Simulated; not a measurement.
# Electron–phonon scattering in LiTi2 in the C11b ordering

Wanted: the electron–phonon coupling λ, α²F(ω) and the phonon-limited resistivity of LiTi2 in the C11b ordering, on meshes from cheap to dear.

Method: DFT PBE, scalar-relativistic, plane waves, PAW, in the first sound run; inputs show where later runs differ.

The structure was built from a prototype and need not be the compound's stable phase.

### 1. Set-up

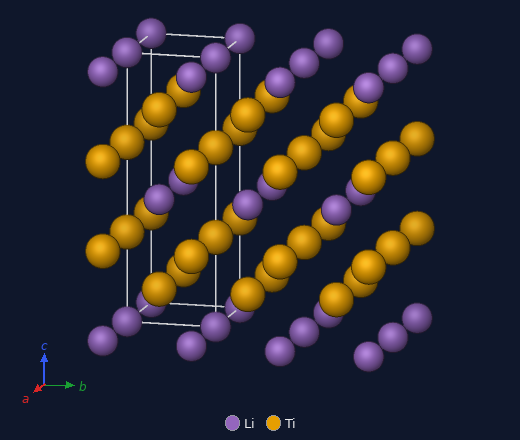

The cell as given, slightly off an axis (lithium purple, titanium orange). 2×3×1 cells are drawn. This picture shows the conventional cell, with its axes. Some periodic images of atoms are drawn too.

### 2. Relaxing cell and atoms

Lattice constant and positions set the bands and the force constants, so the cell is relaxed first.

Input file input.yaml:

```yaml
crystal:
  lattice:
    - [3.35331, 0.0, 0.0]
    - [0.0, 3.35331, 0.0]
    - [1.67665, 1.67665, 5.02996]
  atoms:
    - { symbol: Li, position: [0.0, 0.0, 0.0] }
    - { symbol: Ti, position: [0.66666667, 0.66666667, 0.66666667] }
    - { symbol: Ti, position: [0.33333333, 0.33333333, 0.33333333] }
kpoints:
  mp_grid: { grid: [10, 10, 10] }
hamiltonian:
  xc: pbe
scf:
  occupations: { method: gaussian, width: 0.1 }
output:
  forces: true
  stress: true
  eigenvalues: true
relax:
  adjacent_minimum: "off"
  f_tol: 0.005
  max_steps: 80
  cell: { stress_tol: 0.05 }
```

The run is started by

```
dft run input.yaml --threads 4 --pin off --max-ram 8192MiB --backend cpu --events-out ev --progress --plain --runs-dir out
```

Numbers of over 12 decimals in the logs are rounded to 6 here.

Output:

```text
Engine: dft, aarch64-unknown-linux-gnu
Pseudopotentials: kind: paw
Pseudopotential: Li, paw, valence charge 3, recommended cutoff 420 eV (normal), Li.paw
Pseudopotential: Ti, paw, valence charge 12, recommended cutoff 420 eV (normal), Ti.paw
Functional definition: PBE
  parameter kappa = 0.804
  parameter beta = 0.066725
  exchange = pbe_x(kappa = kappa, mu = beta*pi^2/3)
  correlation = pbe_c(beta = beta)
Crystal: 3 atoms, lattice volume = 56.560 Å³
Basis set: ecut = 420 eV, 1109 PW (Γ), exchange–correlation on 48×48×80 points (8 copies of the dense FFT grid, shifted against one another)
Bands: 18, of which v1, the nominal top of the filled ones, is band 14 counted from 1 (13 counted from 0)
Symmetry: 16 space group operations
Space group: I4/mmm (ITA 139), of the structure as read, at distance tolerance 3.8e-5 Å
k-points: 102 of 1000
Non-local potential: Li, projectors of the file, l = 0: 3, l = 1: 2, l = 2: 1
Non-local potential: Ti, projectors of the file, l = 0: 3, l = 1: 2, l = 2: 3, l = 3: 1
PAW form: soft (Blöchl's): semilocal exchange-correlation on the pseudo side does not see the compensation charge
PAW one-centre angular grid: Li, 110 points (default); XC on 64 Gauss nodes
PAW one-centre angular grid: Ti, 590 points (default); XC on 64 Gauss nodes
Initial density: superposition of atomic densities (neutral atoms: chi_scale 0, normalization atom), corrected by the library's trained network
Initial wavefunctions: pseudopotential atomic-orbital guess
Functional: x = pbe(κ = 0.804, μ = 0.219515), c = pbe(β = 0.066725)
SCF iter   1: F=—  HF=-5203.024658 eV  |F-HF|=—  |Δ(HF+E_count)|=         —  Δρ=6.75e-3  dr2=1.69e-2  ethr=1.77e-3  ⟨swp⟩=4.0  Hψ=7056  notcnv=0
preconditioner: auto → Kerker (q_TF=auto, 2.412 Å⁻¹)  [metal: Δε(μ)=0.015 eV  Ē_g=2.253 eV  σ=0.100 eV  W_gap=0.08  n_scr=10 (ndim 8)  ℏωp=14.8 eV  f_vac=0.000  D(μ)=3.04/eV (n_scr^D=32)]
SCF iter   2: F=—  HF=-5203.020710 eV  |F-HF|=—  |Δ(HF+E_count)|=   3.95e-3  Δρ=3.21e-3  dr2=4.29e-3  ethr=6.28e-5  ⟨swp⟩=1.0  Hψ=2652  notcnv=0
SCF iter   3: F=—  HF=-5203.020040 eV  |F-HF|=—  |Δ(HF+E_count)|=   6.70e-4  Δρ=6.09e-4  dr2=1.90e-4  ethr=1.59e-5  ⟨swp⟩=2.3  Hψ=3061  notcnv=0
SCF iter   4: F=—  HF=-5203.020047 eV  |F-HF|=—  |Δ(HF+E_count)|=   6.51e-6  Δρ=1.42e-4  dr2=1.36e-5  ethr=7.02e-7  ⟨swp⟩=2.0  Hψ=2061  notcnv=0
SCF iter   5: F=—  HF=-5203.020027 eV  |F-HF|=—  |Δ(HF+E_count)|=   1.96e-5  Δρ=4.58e-5  dr2=1.17e-6  ethr=5.04e-8  ⟨swp⟩=2.2  Hψ=2339  notcnv=0
SCF iter   6: F=-5203.020027 eV  HF=-5203.020027 eV  |F-HF|=7.54e-9  |Δ(HF+E_count)|=   5.02e-9  Δρ=8.45e-6  dr2=4.64e-8  ethr=3.70e-10  ⟨swp⟩=2.8  Hψ=6983  notcnv=0
SCF 1 converged in 6 iterations: F = -5203.020027 eV  dr2 = 4.64e-8
  greatest PAW one-centre occupation: 1.000 electrons in one spin orbital (limit 2), on the Li atom at site 0 (counted from 0), in its partial waves of l = 0
relax step   1: F+E_penalty+E_count = -5203.02002707 eV  Δ(F+E_penalty+E_count) = +0.000e0 eV  max|allowed force component| = 3.754e-1 eV/Å  Δτ_max = 0.0000 Å  P = -7.855 GPa  Ω = 56.560 Å³  (6 SCF iters, dr2 threshold 1.00e-7 eV, accepted)
Crystal: 3 atoms, lattice volume = 50.556 Å³
Basis set: ecut = 420 eV, 1005 PW (Γ), exchange–correlation on 48×48×80 points (8 copies of the dense FFT grid, shifted against one another)
Initial density: handed on by an earlier stage of this run
Initial wavefunctions: those handed on with the density
iter 1 solved again at ethr=2.20e-4 eV; its pass at ethr=3.10e-3 eV (dr2=5.93e-2 eV) is discarded
SCF iter   1: F=—  HF=-5203.273136 eV  |F-HF|=—  |Δ(HF+E_count)|=         —  Δρ=7.20e-3  dr2=5.99e-2  ethr=2.20e-4  ⟨swp⟩=1.0  Hψ=11429  notcnv=0
preconditioner: auto → Kerker (q_TF=auto, 2.457 Å⁻¹)  [metal: Δε(μ)=0.022 eV  Ē_g=2.532 eV  σ=0.100 eV  W_gap=0.12  n_scr=10 (ndim 8)  ℏωp=15.7 eV  f_vac=0.000  D(μ)=2.55/eV (n_scr^D=24)]
SCF iter   2: F=—  HF=-5203.263447 eV  |F-HF|=—  |Δ(HF+E_count)|=   9.69e-3  Δρ=4.18e-3  dr2=2.62e-2  ethr=2.20e-4  ⟨swp⟩=1.0  Hψ=1837  notcnv=0
SCF iter   3: F=—  HF=-5203.257352 eV  |F-HF|=—  |Δ(HF+E_count)|=   6.10e-3  Δρ=4.99e-4  dr2=1.84e-4  ethr=9.69e-5  ⟨swp⟩=2.0  Hψ=2294  notcnv=0
SCF iter   4: F=—  HF=-5203.257338 eV  |F-HF|=—  |Δ(HF+E_count)|=   1.37e-5  Δρ=1.94e-4  dr2=1.95e-5  ethr=6.83e-7  ⟨swp⟩=3.0  Hψ=3350  notcnv=0
SCF iter   5: F=—  HF=-5203.257337 eV  |F-HF|=—  |Δ(HF+E_count)|=   1.04e-6  Δρ=6.55e-5  dr2=2.28e-6  ethr=7.23e-8  ⟨swp⟩=2.0  Hψ=2212  notcnv=0
SCF iter   6: F=-5203.257337 eV  HF=-5203.257337 eV  |F-HF|=1.51e-7  |Δ(HF+E_count)|=   5.29e-7  Δρ=2.06e-5  dr2=2.34e-7  ethr=1.11e-9  ⟨swp⟩=5.5  Hψ=8198  notcnv=0
SCF 2 converged in 6 iterations: F = -5203.257337 eV  dr2 = 2.34e-7
relax step   2: F+E_penalty+E_count = -5203.25733655 eV  Δ(F+E_penalty+E_count) = -2.373e-1 eV  max|allowed force component| = 3.527e-1 eV/Å  Δτ_max = 0.0399 Å  P = -0.202 GPa  Ω = 50.556 Å³  energy of the carried Pulay correction = +3.118e-4 eV  (6 SCF iters, dr2 threshold 3.00e-7 eV, accepted)
Crystal: 3 atoms, lattice volume = 48.958 Å³
Basis set: ecut = 420 eV, 957 PW (Γ), exchange–correlation on 48×48×80 points (8 copies of the dense FFT grid, shifted against one another)
iter 1 solved again at ethr=2.08e-4 eV; its pass at ethr=3.10e-3 eV (dr2=5.61e-2 eV) is discarded
SCF iter   1: F=—  HF=-5203.383158 eV  |F-HF|=—  |Δ(HF+E_count)|=         —  Δρ=6.74e-3  dr2=5.53e-2  ethr=2.08e-4  ⟨swp⟩=1.0  Hψ=11732  notcnv=0
preconditioner: auto → Kerker (q_TF=auto, 2.471 Å⁻¹)  [metal: Δε(μ)=0.022 eV  Ē_g=2.594 eV  σ=0.100 eV  W_gap=0.12  n_scr=12 (ndim 8)  ℏωp=15.9 eV  f_vac=0.000  D(μ)=2.18/eV (n_scr^D=20)]
SCF iter   2: F=—  HF=-5203.375449 eV  |F-HF|=—  |Δ(HF+E_count)|=   7.71e-3  Δρ=3.33e-3  dr2=1.73e-2  ethr=2.05e-4  ⟨swp⟩=2.0  Hψ=2267  notcnv=0
SCF iter   3: F=—  HF=-5203.372277 eV  |F-HF|=—  |Δ(HF+E_count)|=   3.17e-3  Δρ=7.79e-4  dr2=9.23e-4  ethr=6.41e-5  ⟨swp⟩=2.0  Hψ=2163  notcnv=0
SCF iter   4: F=—  HF=-5203.372090 eV  |F-HF|=—  |Δ(HF+E_count)|=   1.88e-4  Δρ=2.29e-4  dr2=2.80e-5  ethr=3.42e-6  ⟨swp⟩=2.0  Hψ=2280  notcnv=0
SCF iter   5: F=—  HF=-5203.372084 eV  |F-HF|=—  |Δ(HF+E_count)|=   5.44e-6  Δρ=5.41e-5  dr2=1.85e-6  ethr=1.04e-7  ⟨swp⟩=2.3  Hψ=2869  notcnv=0
SCF iter   6: F=-5203.372084 eV  HF=-5203.372084 eV  |F-HF|=2.19e-8  |Δ(HF+E_count)|=   2.84e-7  Δρ=1.11e-5  dr2=6.96e-8  ethr=1.11e-9  ⟨swp⟩=5.4  Hψ=8381  notcnv=0
SCF 3 converged in 6 iterations: F = -5203.372084 eV  dr2 = 6.96e-8
[...]
relax step  13: F+E_penalty+E_count = -5203.63509327 eV  Δ(F+E_penalty+E_count) = -2.825e-2 eV  max|allowed force component| = 2.873e-2 eV/Å  Δτ_max = 0.0188 Å  P = +0.575 GPa  Ω = 53.963 Å³  energy of the carried Pulay correction = -1.409e-4 eV  (6 SCF iters, dr2 threshold 3.00e-7 eV, accepted)
relax step  14: F+E_penalty+E_count = -5203.63466432 eV  Δ(F+E_penalty+E_count) = +4.289e-4 eV  max|allowed force component| = 2.973e-1 eV/Å  Δτ_max = 0.0048 Å  P = -0.942 GPa  Ω = 54.806 Å³  energy of the carried Pulay correction = -1.946e-4 eV  (6 SCF iters, dr2 threshold 3.00e-7 eV, rejected (line search))
relax step  15: F+E_penalty+E_count = -5203.64160521 eV  Δ(F+E_penalty+E_count) = -6.512e-3 eV  max|allowed force component| = 4.323e-2 eV/Å  Δτ_max = 0.0073 Å  P = +0.384 GPa  Ω = 54.383 Å³  energy of the carried Pulay correction = -1.677e-4 eV  (9 SCF iters, accepted)
relax step  16: F+E_penalty+E_count = -5203.64248220 eV  Δ(F+E_penalty+E_count) = -8.770e-4 eV  max|allowed force component| = 4.464e-3 eV/Å  Δτ_max = 0.0004 Å  P = +0.049 GPa  Ω = 54.629 Å³  energy of the carried Pulay correction = -1.834e-4 eV  (6 SCF iters, dr2 threshold 3.00e-7 eV, accepted)
relax step  17: F+E_penalty+E_count = -5203.64251469 eV  Δ(F+E_penalty+E_count) = -3.249e-5 eV  max|allowed force component| = 9.962e-4 eV/Å  Δτ_max = 0.0010 Å  P = -0.006 GPa  Ω = 54.711 Å³  energy of the carried Pulay correction = -1.886e-4 eV  (6 SCF iters, dr2 threshold 3.17e-8 eV, accepted)
relax step  18: F+E_penalty+E_count = -5203.64854030 eV  Δ(F+E_penalty+E_count) = -6.026e-3 eV  max|allowed force component| = 7.301e-4 eV/Å  Δτ_max = 0.0000 Å  P = +0.242 GPa  Ω = 54.711 Å³  stress off target by 6.42e-1 GPa  SCF on the basis re-selected at this cell (its energy is not comparable with the rows above)  (7 SCF iters)
relax step  19: F+E_penalty+E_count = -5203.64967277 eV  Δ(F+E_penalty+E_count) = -1.132e-3 eV  max|allowed force component| = 1.588e-3 eV/Å  Δτ_max = 0.0030 Å  P = +0.075 GPa  Ω = 54.982 Å³  energy of the carried Pulay correction = -1.671e-5 eV  (6 SCF iters, dr2 threshold 3.00e-7 eV, accepted)
relax step  20: F+E_penalty+E_count = -5203.64981801 eV  Δ(F+E_penalty+E_count) = -1.452e-4 eV  max|allowed force component| = 8.748e-5 eV/Å  Δτ_max = 0.0015 Å  P = +0.002 GPa  Ω = 55.113 Å³  energy of the carried Pulay correction = -2.542e-5 eV  (6 SCF iters, dr2 threshold 1.13e-7 eV, accepted)
iter 1 solved again at ethr=3.10e-8 eV; its pass at ethr=3.10e-3 eV (dr2=8.37e-6 eV) is discarded
SCF iter   1: F=—  HF=-5203.649779 eV  |F-HF|=—  |Δ(HF+E_count)|=         —  Δρ=9.52e-5  dr2=1.06e-7  ethr=3.10e-8  ⟨swp⟩=2.9  Hψ=11968  notcnv=0
preconditioner: auto → Kerker (q_TF=auto, 2.422 Å⁻¹)  [metal: Δε(μ)=0.049 eV  Ē_g=2.740 eV  σ=0.100 eV  W_gap=0.26  n_scr=12 (ndim 8)  ℏωp=15.0 eV  f_vac=0.000  D(μ)=2.33/eV (n_scr^D=22)]
SCF iter   2: F=—  HF=-5203.649834 eV  |F-HF|=—  |Δ(HF+E_count)|=   5.44e-5  Δρ=4.82e-5  dr2=2.74e-8  ethr=3.94e-10  ⟨swp⟩=2.0  Hψ=2987  notcnv=0
SCF iter   3: F=—  HF=-5203.649840 eV  |F-HF|=—  |Δ(HF+E_count)|=   6.42e-6  Δρ=4.73e-7  dr2=6.79e-11  ethr=1.01e-10  ⟨swp⟩=1.2  Hψ=1854  notcnv=0
iter 4 did not close the SCF: its close was put off for the readings that it lacked (scf_convergence_deferred on its scf_iter line)
SCF iter   4: F=-5203.649840 eV  HF=-5203.649840 eV  |F-HF|=6.37e-12  |Δ(HF+E_count)|=  2.72e-10  Δρ=1.69e-7  dr2=1.71e-11  ethr=1.00e-12  ⟨swp⟩=1.0  Hψ=1836  notcnv=0
iter 5 did not close the SCF: its close was put off for the readings that it lacked (scf_convergence_deferred on its scf_iter line)
SCF iter   5: F=-5203.649840 eV  HF=-5203.649840 eV  |F-HF|=1.82e-12  |Δ(HF+E_count)|=  1.64e-11  Δρ=2.36e-8  dr2=4.65e-13  ethr=1.00e-12  ⟨swp⟩=1.0  Hψ=1836  notcnv=0
iter 6 did not close the SCF: its close was put off for the readings that it lacked (scf_convergence_deferred on its scf_iter line)
SCF iter   6: F=-5203.649840 eV  HF=-5203.649840 eV  |F-HF|=9.09e-13  |Δ(HF+E_count)|=    0.00e0  Δρ=8.23e-9  dr2=3.97e-14  ethr=1.00e-12  ⟨swp⟩=1.0  Hψ=1836  notcnv=0
iter 7 did not close the SCF: its close was put off for the readings that it lacked (scf_convergence_deferred on its scf_iter line)
SCF iter   7: F=-5203.649840 eV  HF=-5203.649840 eV  |F-HF|=0.00e0  |Δ(HF+E_count)|=    0.00e0  Δρ=1.36e-9  dr2=1.54e-15  ethr=1.00e-12  ⟨swp⟩=1.0  Hψ=1836  notcnv=0
SCF iter   8: F=-5203.649840 eV  HF=-5203.649840 eV  |F-HF|=1.82e-12  |Δ(HF+E_count)|=  3.64e-12  Δρ=5.29e-10  dr2=1.16e-16  ethr=1.00e-12  ⟨swp⟩=1.4  Hψ=4173  notcnv=0
SCF 21 converged in 8 iterations: F = -5203.649840 eV  dr2 = 1.16e-16
relax step  21: F+E_penalty+E_count = -5203.64984028 eV  Δ(F+E_penalty+E_count) = -2.227e-5 eV  max|allowed force component| = 6.233e-5 eV/Å  Δτ_max = 0.0000 Å  P = -0.000 GPa  Ω = 55.113 Å³  stress off target by 1.58e-2 GPa  SCF on the basis re-selected at this cell (its energy is not comparable with the rows above)  (8 SCF iters)
basis re-selected at this cell: Δ(F+E_penalty+E_count) = -2.227e-5 eV, ΔP = -0.002 GPa vs the last step (what re-selecting the basis moved, of the pressure what is left beyond the Pulay correction that the steps carried, after the strain that the cell walked since its last selection, with what the two solves' SCF thresholds leave and, on support functions, any second-order correction that the steps lacked; it is no m [...]
SCF converged after 8 iterations
Free energy (F): -5203.649840 eV
Harris-Foulkes:  -5203.649840 eV  (|F-HF|=1.82e-12)
Internal energy: -5203.638182 eV  (E = F + TS)
E sigma→0 (E₀):  -5203.644011 eV
Entropy (-TS):   -0.011659 eV (-3.886 meV/atom)
Fermi energy:    8.587877 eV
--- Per-component energies (eV) ---
  E_band       = -492.772871
  E_kinetic    = 566.686865
  E_local      = -2920.818677  (includes V_loc(G=0)·N_el)
  E_nonlocal   = -15.981221
  E_hartree    = 1244.664604
  E_xc         = -204.826132
  E_vxc        = -256.586000  (∫ρ·V_xc dr)
  E_paw        = -2116.790677  (= ΣΔE_a)
  E_vpaw       = -355.403319  (= ΣTr[D̂ρ^β])
  E_aug_tail   = 0.000275  (compensation charges beyond the density's cutoff)
  E_ewald      = -1756.573217
  E_smearing   = -0.011659  (= −TS)
  E_closure    = 0.000000  (closes the sum)
  Σ components = -5203.649840   (vs F -5203.649840, Δ=0.00e0)
--- Forces (eV/Å), atoms counted from 1 ---
  atom   1  Li     0.00000000    -0.00000000     0.00000000
  atom   2  Ti    -0.00000000    -0.00000000     0.00006233
  atom   3  Ti     0.00000000     0.00000000    -0.00006233
  max |Σ_I F_I| component: 0.00e0 eV/Å
--- Stress (GPa, compression-positive) ---
       -0.007921       0.000000      -0.000000
        0.000000      -0.007921      -0.000000
       -0.000000      -0.000000       0.015821
  P = ⅓ Tr σ = -0.0000 GPa (-0.000 kbar)
--- Band table (eV; the first three rows and the last of 102) ---
  k-point 0: bands = [... 10 lower, 5.4858, 6.9399, 7.0944, 8.0831, 8.7426, 10.1490, 10.1490, 10.9998]
  k-point 1: bands = [... 10 lower, 5.4269, 6.9095, 7.0942, 8.1896, 8.7431, 10.1479, 10.1479, 11.0050]
  k-point 2: bands = [... 10 lower, 5.2746, 6.8542, 7.0935, 8.4416, 8.7443, 10.1451, 10.1451, 11.0209]
  k-point 101: bands = [... 10 lower, 6.5326, 7.4697, 7.4917, 9.9448, 10.0963, 11.0187, 11.3454, 12.3026]
--- Relaxed structure (18 steps of the walk, 17 accepted, 3 SCFs on fresh bases) ---
  F+E_penalty+E_count = -5203.64984028 eV   max|allowed force component| = 6.233e-5 eV/Å   (the final SCF, on the basis selected at the relaxed cell)
  cell:  # Å, volume = 55.1133 Å³
    - [2.802579, -3.4621491690329273e-13, 1.3929428567428935e-6]
    - [-3.4621491697172517e-13, 2.802579, 1.3929428568805795e-6]
    - [1.401286, 1.401286, 7.016828]
  atoms:
    - { symbol: Li, position: [2.2991811834846817e-19, 2.2991926950245996e-19, -4.598375801465038e-19] }
    - { symbol: Ti, position: [0.682088, 0.682088, 0.635824] }
    - { symbol: Ti, position: [0.317912, 0.317912, 0.364176] }
```

Wall time 27 s (4 threads of Arm Neoverse V2, shared host); peak memory 0.43 GiB.

The steps of the relaxation:

| step | energy less that of the first step (eV) | largest force component (eV/Å) | pressure (GPa) | volume (Å³) |
| --- | --- | --- | --- | --- |
| 1 | 0.0000 | 0.3754 | -7.86 | 56.56 |
| 2 | -0.2373 | 0.3527 | -0.20 | 50.56 |
| 3 | -0.3521 | 0.1334 | 1.41 | 48.96 |
| 4 | -0.4157 | 0.1679 | 1.48 | 49.49 |
| 5 | -0.4711 | 0.0960 | 1.19 | 50.74 |
| 6 | -0.5061 | 0.0170 | 0.78 | 51.18 |
| 7 | -0.5092 | 0.0829 | -0.20 | 52.12 |
| 8 | -0.5121 | 0.0007 | -0.07 | 51.88 |
| 9 | -0.5121 | 0.0012 | 0.02 | 51.81 |
| 10* | -0.5410 | 0.0070 | 0.93 | 51.81 |
| 11 | -0.5595 | 0.0231 | 0.50 | 52.50 |
| 12 | -0.5868 | 0.0006 | 0.83 | 53.06 |
| 13 | -0.6151 | 0.0287 | 0.57 | 53.96 |
| 14 | -0.6146 | 0.2973 | -0.94 | 54.81 |
| 15 | -0.6216 | 0.0432 | 0.38 | 54.38 |
| 16 | -0.6225 | 0.0045 | 0.05 | 54.63 |
| 17 | -0.6225 | 0.0010 | -0.01 | 54.71 |
| 18* | -0.6285 | 0.0007 | 0.24 | 54.71 |
| 19 | -0.6296 | 0.0016 | 0.08 | 54.98 |
| 20 | -0.6298 | 0.0001 | 0.00 | 55.11 |
| 21* | -0.6298 | 0.0001 | 0.00 | 55.11 |

Relaxation steps marked * repeat the geometry before them on a plane-wave basis chosen anew for their cell, so energy and pressure can jump there. Relaxation step 14 was tried and not accepted.

Forces are held to the 16 operations that the run works with; a distortion that breaks them can't arise in this run.

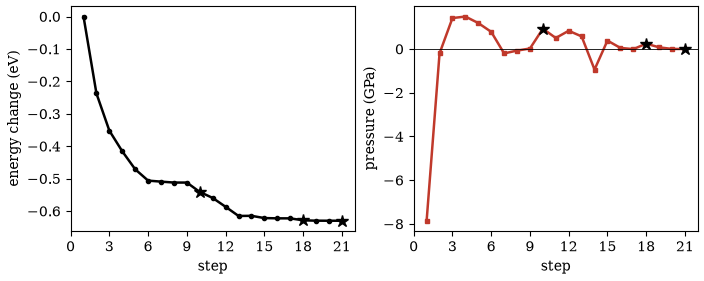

Energy and pressure along the relaxation. Stars mark steps on a basis chosen anew.

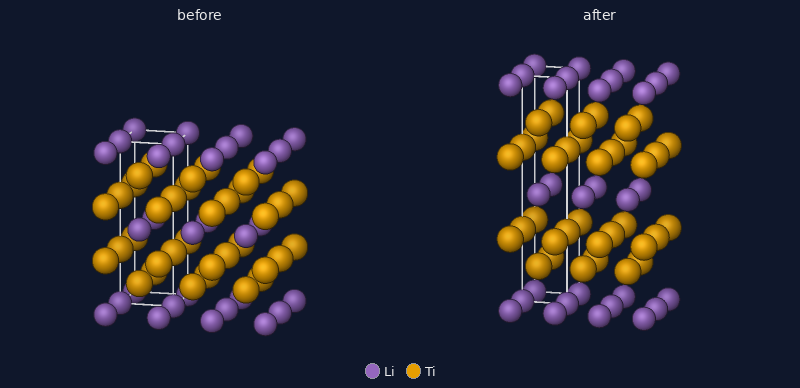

Before and after, at one scale.

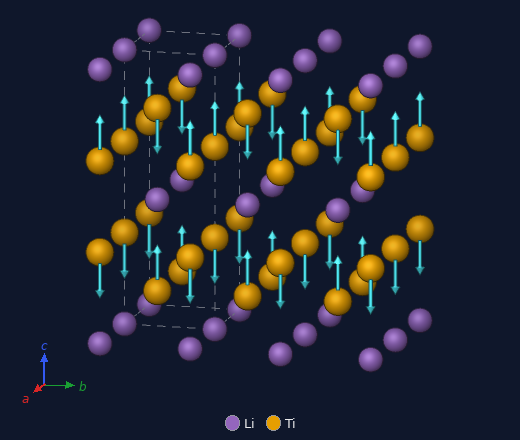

Displacements in the relaxation, exaggerated, measured against the changing cell; the longest in the cell stands for 0.22 Å. 2×3×1 conventional cells are drawn. Some periodic images of atoms are drawn too.

| cell as run | before | after | change |
| --- | --- | --- | --- |
| a (Å) | 3.353 | 2.803 | -16.4 % |
| b (Å) | 3.353 | 2.803 | -16.4 % |
| c (Å) | 5.561 | 7.291 | +31.1 % |
| α (°) | 72.45 | 78.92 | +8.9 % |
| β (°) | 72.45 | 78.92 | +8.9 % |
| volume (Å³/atom) | 18.85 | 18.37 | -2.6 % |

The atoms that moved most (Å, as changes of fractional coordinates times the final cell):

| atom | dx | dy | dz | length |
| --- | --- | --- | --- | --- |
| Ti2 | 0.000 | 0.000 | -0.216 | 0.216 |
| Ti3 | 0.000 | 0.000 | 0.216 | 0.216 |

The relaxed structure:

```cif
data_structure
_symmetry_space_group_name_H-M 'P 1'
_symmetry_Int_Tables_number 1
_cell_length_a 2.8026
_cell_length_b 2.8026
_cell_length_c 7.2913
_cell_angle_alpha 78.920
_cell_angle_beta 78.920
_cell_angle_gamma 90.000
_cell_volume 55.11
loop_
_atom_site_label
_atom_site_type_symbol
_atom_site_fract_x
_atom_site_fract_y
_atom_site_fract_z
_atom_site_occupancy
Li1 Li 0.00000 0.00000 0.00000 1
Ti2 Ti 0.68209 0.68209 0.63582 1
Ti3 Ti 0.31791 0.31791 0.36418 1
```

This step gave:

```yaml
pressure: -6.94e-6 GPa
volume_per_atom: 18.37 Å³
metallic_on_mesh: yes
gap_on_the_k_mesh: 0 eV
```

The largest force is now 6.2e-5 eV/Å and the largest stress component 0.016 GPa.

(Continued in part 2 of 5.)

[Logs are printed without paths, hosts, clocks, repeated set-up lines and the standing remarks that a program may print on its own settings, such as how far it seeks lower states.]

[Hosts, paths, dates, database ids (printed as entryN), source tags and the programs' standing remarks are cut or masked in the printed files.]
